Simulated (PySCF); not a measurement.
# C₄H₁₂N₂Si (SMILES C=CN(C)N(C)[SiH3]): what the fields show

Input file:

```
{"job": {"kind": "nmr", "xc": "BHandHLYP", "basis": "pcSseg-1", "solvent": "cyclohexane", "pop": false}, "charge": 0, "multiplicity": 1}
C     -1.952466    -0.529582     1.000126
C     -1.315475     0.599086     0.758634
N     -0.334113     0.683883    -0.265627
C      1.012583     0.810176     0.259472
N     -0.630623     1.636340    -1.264666
C     -0.751281     3.022540    -0.873228
Si    -1.440359     0.939579    -2.617307
H     -1.739312    -1.414423     0.426258
H     -2.695722    -0.608313     1.774582
H     -1.524548     1.502319     1.333955
H      1.692948     0.932245    -0.581353
H      1.141424     1.653543     0.953676
H      1.256560    -0.110573     0.788233
H     -0.797665     3.619890    -1.780198
H     -1.653886     3.224854    -0.284044
H      0.121812     3.334772    -0.296229
H     -1.332452     1.941785    -3.680017
H     -0.704256    -0.287922    -2.890304
H     -2.866430     0.639282    -2.406539
```

Command:

```sh
OMP_NUM_THREADS=1 python ens_run.py task.json out
```

Geometry: GFN2-xTB.

These are results of BHandHLYP/pcSseg-1, SCF density, in a cyclohexane solvent model, non-relativistic (PySCF), not measurements.

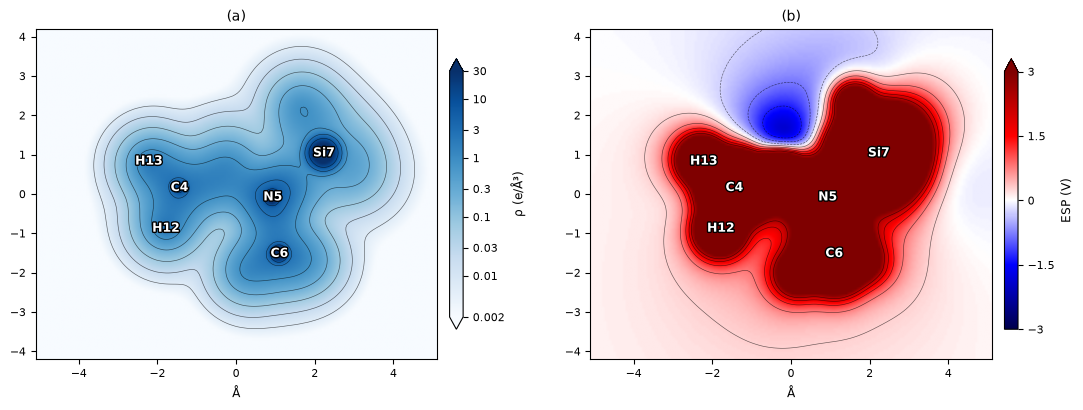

Figure 1. (a) electron density; (b) electrostatic potential on the plane of atoms C6, N5 and Si7.

**Interpret the plot.**

- The plane passes through C, N, Si and H nuclei.
- C–N (1.45 Å): the density is about 2 e/Å³ at the midpoint.
- Si–N (1.72 Å): the density is about 1.1 e/Å³ at the midpoint.
- C–H (1.10 Å): ρ is about 2 e/Å³ halfway.
- In this plane, outside the dense part of the molecule, the potential is most negative (−1.9 V) near N3, which lies off the plane.

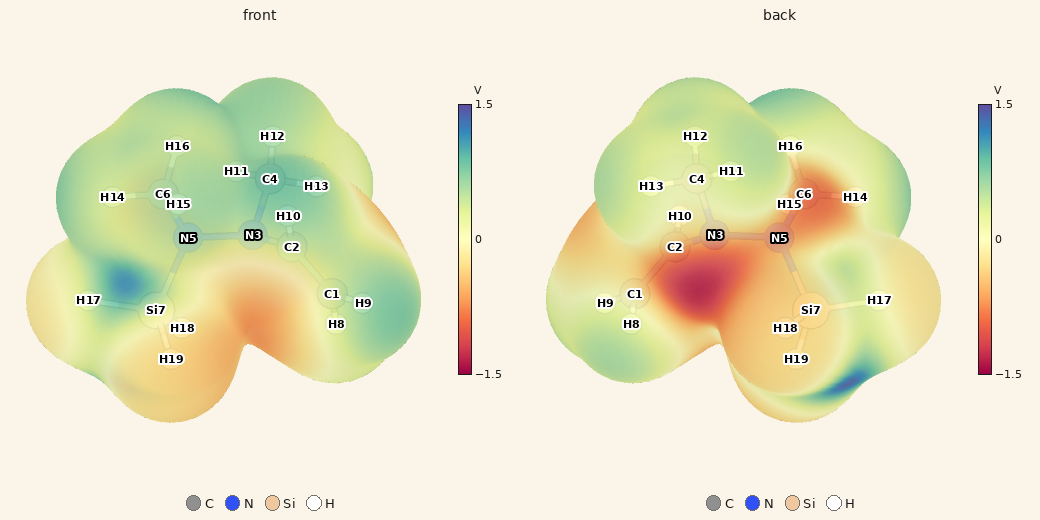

Figure 2. The molecular electrostatic potential painted on the density surface at 0.002 e/bohr³, seen from the front and from behind; red is negative and blue positive.

**Which sites attract a positive test charge, and which a negative one?**

A positive charge is drawn to the negative regions and a negative charge to the positive ones. The most negative region (about −1.3 V, or −30 kcal/mol for a unit charge) lies over N3, the most positive (about +1.2 V, or +28 kcal/mol for a unit charge) over Si7. N3 is a likely acceptor of a hydrogen bond.

Run time: the BHandHLYP/pcSseg-1 NMR shielding run behind this (19 atoms in its input) took 53 s of wall time on one thread of Arm Neoverse N1, with a peak memory of 0.98 GiB. The host was shared, so the time is rough.
